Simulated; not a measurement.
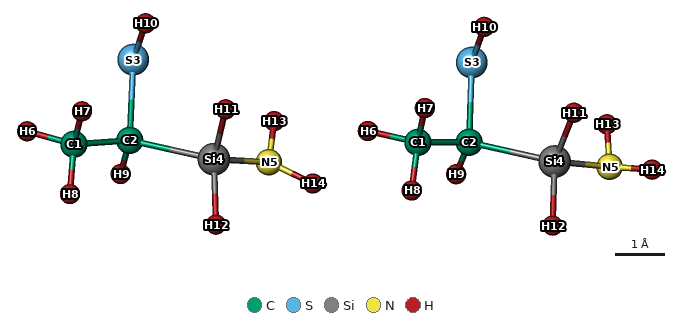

Two geometries of C2H9NSSi, drawn at one scale. One is the start of a relaxation, the other its converged end. Style: ball-and-stick. Shown at a tilt.

Method: RKS BLYP/6-31G* in the program. Set-up: no spin polarisation; force threshold 0.02 eV/Å; at most 50 steps.

Which geometry has the lower energy?

The left one is the relaxed one. The run was meant to prepare an end point of a later path (hydrogen shift) calculation, from a guessed geometry; whether the relaxed structure still is that end point isn't judged here. The atom that moves furthest after the best rigid fit is H14 (0.41 Å). By element the largest moves are H 0.41 Å, Si 0.13 Å, S 0.10 Å, N 0.10 Å, C 0.09 Å. Among the contacts that change: Si4–N5 1.647 → 1.748 Å, C2–S3 1.817 → 1.887 Å, C1–H6 1.170 → 1.103 Å, C1–C2 1.500 → 1.542 Å. Bond angles that change, for instance: Si4–N5–H13 105.8° → 117.1°, Si4–N5–H14 107.4° → 118.1°, N5–Si4–H11 110.4° → 117.6°. After 8 accepted moves (9 points after the start) the energy has fallen by 15.8 kcal/mol. The largest force component goes from 3.2 to 0.014 eV/Å. The line search rejected the trial step at point 3 of the run, counted from 0. The run took 20 s on 2 threads of Intel(R) Xeon(R) Platinum 8488C (Sapphire Rapids), with other jobs on the host, peak memory 0.18 GiB.
